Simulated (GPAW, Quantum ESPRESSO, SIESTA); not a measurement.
# Deformation of the band gap of tetragonal ZrO2 under biaxial strain, QE, PBE

Calculated with Quantum ESPRESSO 7.5: PBE; plane waves, GBRV 1.5 ultrasoft, 50/300 Ry; k-mesh 6×6×4. The first two cell vectors are strained alike from typed lattice constants; the third vector's length and the atoms are relaxed. The gap is that between the highest filled and lowest empty Kohn-Sham level on the mesh.

| in-plane strain (%) | gap on the mesh (eV) |
| --- | --- |
| -4 | 4.368 |
| -3 | 4.295 |
| -2 | 4.218 |
| -1 | 4.142 |
| 0 | 4.065 |
| +1 | 3.87 |
| +2 | ? |
| +3 | 3.493 |
| +4 | 3.31 |

Task: Fit a second-order form in the logarithmic strain to the rows given and interpolate to the withheld row.

Worked fit:

With u = ln[(1 + ε)/(1 + ε0)], counted from the row at ε0 = +0 % where y0 = 4.065, a second-order form y = y0 + a u + b u² makes v = (y − y0)/u a line in u.

```
         u         v
-0.0408220  -7.42247
-0.0304592  -7.55108
-0.0202027  -7.57324
-0.0100503  -7.66144
0.00995033  -19.5973
 0.0295588  -19.3513
 0.0392207  -19.2500
```

With n = 7: mean u = -0.00325777, mean v = -12.6296, Σ(u − ū)² = 0.0055401, Σ(u − ū)(v − v̄) = -1.0470. Slope b = -1.0470 / 0.0055401 = -188.99; intercept a = v̄ − b ū = -13.245.

At the withheld row u = 0.01980, v = a + b u = -16.99, and y = y0 + u v.

Prediction at +2: 3.729 eV. The run gave 3.681 eV, so the fit is high by 0.048 eV (1.3 % of the value).

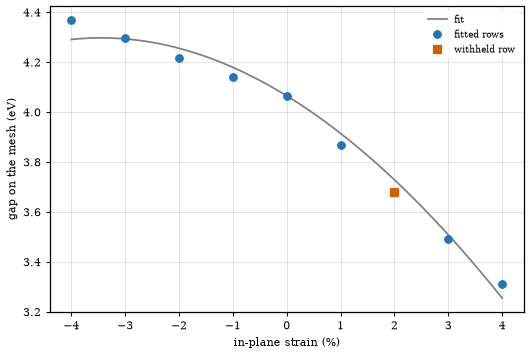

The fit, the rows that it rests on and the withheld row.

The first-order term, -13.25 eV per unit of ln(1 + ε), is the slope of the fitted parabola at ε0; it is a deformation potential only where one valley holds the gap over the whole range, and a kink or a flat stretch in the table makes it differ from the local slope. The second-order term makes up 22 % of v at the withheld row. Among the rows given, the largest miss of the fit is at -4, by 0.077 eV (7.3 % of the range of the table).

Limits: The nuclei are static. The DFT runs use Fermi–Dirac occupations of width 0.01 eV, and energies are free energies. Tetragonal ZrO2 is a high-temperature form. The mesh holds the band edges only if they lie on it, and semilocal functionals put gaps under measured ones. The rows don't follow a smooth parabola (r.m.s. departure 2.0 % of their range), so v is no line in u and the first-order term is poorly fixed; a kink, the k-mesh or scatter of the relaxations can each do this.

Measured cost of this study's runs, whether or not they are used above (Quantum ESPRESSO's pw.x, PBE, ZrO2, 6 atoms, k-mesh 6×6×4), all on 2 MPI ranks of Arm Neoverse N1, shared host:

| run | runs | wall time |
| --- | --- | --- |
| cell relaxation | 9 | 5 to 7.4 min each |
| SCF | 9 | 42 to 56 s each |

[Logs are printed without paths, hosts, clocks, repeated set-up lines and the standing remarks that a program may print on its own settings, such as how far it seeks lower states.]

[Hosts, paths, dates, database ids (printed as entryN), source tags and the programs' standing remarks are cut or masked in the printed files.]
